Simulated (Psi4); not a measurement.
**PF5 (pentafluorophosphorane): HSE06/cc-pVDZ**

What is the vertical singlet–triplet gap of PF5 (pentafluorophosphorane) at HSE06/cc-pVDZ? 

The calculation is run with Psi4 1.11.

4 further runs of the same task are left out: 4 that didn't finish. Runs told in other sessions of the task aren't counted.

## 1. The molecule

The species is PF5 (6 atoms), meant as a singlet with charge 0. SMILES: `FP(F)(F)(F)F`. Geometry: relaxed at PBE0-D4/def2-TZVP.

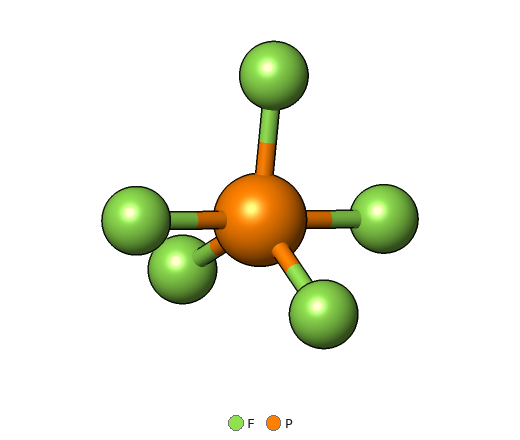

Viewed from a chosen angle; fluorine green, phosphorus orange.

## 2. The energy at HSE06/cc-pVDZ

File f5p.xyz:

```xyz
6
F5P
F     -0.029730    -1.188600     0.981750
P      0.000000     0.000000     0.000000
F     -1.313890     0.531260    -0.607420
F      0.153700    -1.003060    -1.209740
F      1.343610     0.657350    -0.374340
F     -0.153690     1.003060     1.209740
```

File calc.py:

```python
import psi4

psi4.set_memory(2200000000)
psi4.set_num_threads(1)
psi4.core.set_output_file('run.log', False)

with open('f5p.xyz') as f:
    atoms = ''.join(f.readlines()[2:])
m = psi4.geometry('0 1\n' + atoms + 'symmetry c1')

options = {'basis': 'cc-pVDZ', 'puream': True, 'e_convergence': 1e-09, 'd_convergence': 1e-08, 'scf_type': 'pk', 'dft_radial_points': 99, 'dft_spherical_points': 590}
psi4.set_options(options)

E, wfn = psi4.energy('HSE06', molecule=m, return_wfn=True)
psi4.oeprop(wfn, 'DIPOLE', 'MAYER_INDICES', 'LOWDIN_CHARGES', title='HSE06')
print(f'HSE06 energy: {E:.10f} Eh')
```

Run with:

```console
$ python calc.py
```

run.log:

```text
[...]
  Running in c1 symmetry.
[...]
  Nuclear repulsion =  407.732982452715078
[...]
  Multiplicity = 1
[...]
  Nalpha       = 30
  Nbeta        = 30
[...]
    Number of basis functions: 88
[...]
   @RKS iter   1:  -840.00956273064321    2.09915e-01   7.49869e-03 ADIIS/DIIS
[...]
   @RKS iter   9:  -840.14850420173070   -1.13687e-12   3.65419e-09 DIIS
[...]
    Orbital Energies [Eh]
    ---------------------
    Doubly Occupied:
       1A    -77.522212     2A    -24.838218     3A    -24.838203
       4A    -24.838201     5A    -24.792390     6A    -24.792369
       7A     -6.869293     8A     -5.007372     9A     -5.007372
      10A     -5.004763    11A     -1.363399    12A     -1.296835
      13A     -1.296831    14A     -1.257624    15A     -1.223310
      16A     -0.724536    17A     -0.620685    18A     -0.620684
      19A     -0.607065    20A     -0.541744    21A     -0.541742
      22A     -0.520661    23A     -0.520659    24A     -0.489191
      25A     -0.478859    26A     -0.457711    27A     -0.440080
      28A     -0.440080    29A     -0.417246    30A     -0.417245
[...]
  @RKS Final Energy:  -840.14850420173070
   => Energetics <=
    Nuclear Repulsion Energy =            407.7329824527150777
    One-Electron Energy =               -1978.6649958389143649
    Two-Electron Energy =                 788.7597825083927319
    DFT Exchange-Correlation Energy =     -57.9762733239241754
    Empirical Dispersion Energy =           0.0000000000000000
    VV10 Nonlocal Energy =                  0.0000000000000000
    Total Energy =                       -840.1485042017307023
[...]
 Multipole Moments:
 ------------------------------------------------------------------------------------
     Multipole            Electronic (a.u.)      Nuclear  (a.u.)        Total (a.u.)
 ------------------------------------------------------------------------------------
 L = 1.  Multiply by 2.5417464519 to convert [e a0] to [Debye]
 Dipole X            :         -0.0000106           -0.0000000           -0.0000106
 Dipole Y            :         -0.0000128           -0.0000009           -0.0000138
 Dipole Z            :          0.0000117            0.0000009            0.0000126
 Magnitude           :                                                    0.0000215
[...]
```

Standard output:

```text
HSE06 energy: -840.1485042017 Eh
```

Run time: 44 s. Hardware: 1 thread of Intel Xeon Platinum 8259CL at 2.50GHz (Skylake/Cascade Lake), shared host; peak memory 1.2 GiB.

## 3. The triplet: energy and forces at UHSE06/cc-pVDZ

File run_ase.py:

```python
import numpy as np
from ase.calculators.psi4 import Psi4
from ase import Atoms

atoms = Atoms(['F', 'P', 'F', 'F', 'F', 'F'], positions=[
    [-0.029730, -1.188600, 0.981750],
    [0.000000, 0.000000, 0.000000],
    [-1.313890, 0.531260, -0.607420],
    [0.153700, -1.003060, -1.209740],
    [1.343610, 0.657350, -0.374340],
    [-0.153690, 1.003060, 1.209740],
])
calc = Psi4(atoms=atoms, method='hse06', basis='cc-pVDZ', memory='2200MB', num_threads=1, charge=0, multiplicity=3, label='calc', reference='uks')
calc.psi4.set_options({'puream': True, 'e_convergence': 1e-09, 'd_convergence': 1e-08, 'scf_type': 'pk', 'dft_radial_points': 99, 'dft_spherical_points': 590, 'maxiter': 100})
atoms.calc = calc

forces = atoms.get_forces()
print(f'energy: {atoms.get_potential_energy():.6f} eV')
print('forces / eV A^-1')
print(np.round(forces, 5))
```

Run with:

```console
$ python run_ase.py
```

calc.dat:

```text
[...]
  Running in c1 symmetry.
[...]
  Nuclear repulsion =  407.732982452715078
[...]
  Multiplicity = 3
[...]
  Nalpha       = 31
  Nbeta        = 29
[...]
    Number of basis functions: 88
[...]
   @UKS iter   1:  -839.68483151385226    5.34646e-01   5.76768e-03 ADIIS/DIIS
[...]
   @UKS iter  40:  -839.76816021767922   -4.43379e-12   9.58618e-09 DIIS
[...]
   @S^2 Observed:                2.004996258E+00
[...]
    Orbital Energies [Eh]
    ---------------------
    Alpha Occupied:
       1A    -77.421657     2A    -24.868505     3A    -24.839057
       4A    -24.839037     5A    -24.811023     6A    -24.810475
       7A     -6.788934     8A     -4.922531     9A     -4.922268
      10A     -4.920854    11A     -1.375087    12A     -1.311564
      13A     -1.300033    14A     -1.277872    15A     -1.250430
      16A     -0.733778    17A     -0.633858    18A     -0.631213
      19A     -0.611122    20A     -0.584012    21A     -0.548525
      22A     -0.528152    23A     -0.523925    24A     -0.510398
      25A     -0.493042    26A     -0.486021    27A     -0.474603
      28A     -0.462139    29A     -0.453671    30A     -0.433098
      31A     -0.038791
[...]
  @UKS Final Energy:  -839.76816021767922
   => Energetics <=
    Nuclear Repulsion Energy =            407.7329824527150777
    One-Electron Energy =               -1979.0388533789114263
    Two-Electron Energy =                 789.5055883430882204
    DFT Exchange-Correlation Energy =     -57.9678776345711242
    Empirical Dispersion Energy =           0.0000000000000000
    VV10 Nonlocal Energy =                  0.0000000000000000
    Total Energy =                       -839.7681602176792239
  UHF NO Occupations:
  HONO-2 :   29  A 1.9991531
  HONO-1 :   30  A 1.0000000
[...]
 Multipole Moments:
 ------------------------------------------------------------------------------------
     Multipole            Electronic (a.u.)      Nuclear  (a.u.)        Total (a.u.)
 ------------------------------------------------------------------------------------
 L = 1.  Multiply by 2.5417464519 to convert [e a0] to [Debye]
 Dipole X            :          0.1708923           -0.0000000            0.1708923
 Dipole Y            :          0.0822861           -0.0000009            0.0822852
 Dipole Z            :         -0.0465191            0.0000009           -0.0465181
 Magnitude           :                                                    0.1952920
[...]
  -Total Gradient:
     Atom            X                  Y                   Z
    ------   -----------------  -----------------  -----------------
       1        0.018769538697     0.105448781568    -0.085048529024
       2        0.038610229557     0.018604891306    -0.010521334013
       3        0.123606487356    -0.035482946791     0.045124728361
       4       -0.021998767581     0.084219670708     0.108801397354
       5       -0.164048282851    -0.080413601580     0.045833134235
       6        0.005060836542    -0.092379835695    -0.104186877943
[...]
```

On the terminal:

```text
energy: -22851.255579 eV
forces / eV A^-1
[[-0.96517 -5.42239  4.37337]
 [-1.98542 -0.9567   0.54103]
 [-6.3561   1.82461 -2.32041]
 [ 1.13122 -4.33075 -5.59479]
 [ 8.4357   4.13503 -2.35683]
 [-0.26024  4.75036  5.3575 ]]
```

It took 3.3 min on 1 thread of Intel Xeon Platinum 8259CL at 2.50GHz (Skylake/Cascade Lake), shared host; peak memory 1.2 GiB.

## 4. Outcome

Level: HSE06/cc-pVDZ.

| quantity | value |
| --- | --- |
| singlet: total energy | -840.14850 Eh |
| singlet: dipole moment | 0.00 D |
| singlet: HOMO energy | -11.35 eV |
| singlet: LUMO energy | 0.46 eV |
| singlet: HOMO–LUMO gap | 11.82 eV |
| triplet: total energy | -839.76816 Eh |
| triplet: dipole moment | 0.50 D |
| triplet: HOMO energy (highest over α and β) | -1.06 eV |
| triplet: ⟨S²⟩ | 2.005 |
| triplet: largest force on an atom | 9.686 eV/Å |
| vertical energy of the triplet above the singlet | 10.350 eV |

What this shows: At this shape the triplet lies 10.35 eV (999 kJ/mol) above the singlet.
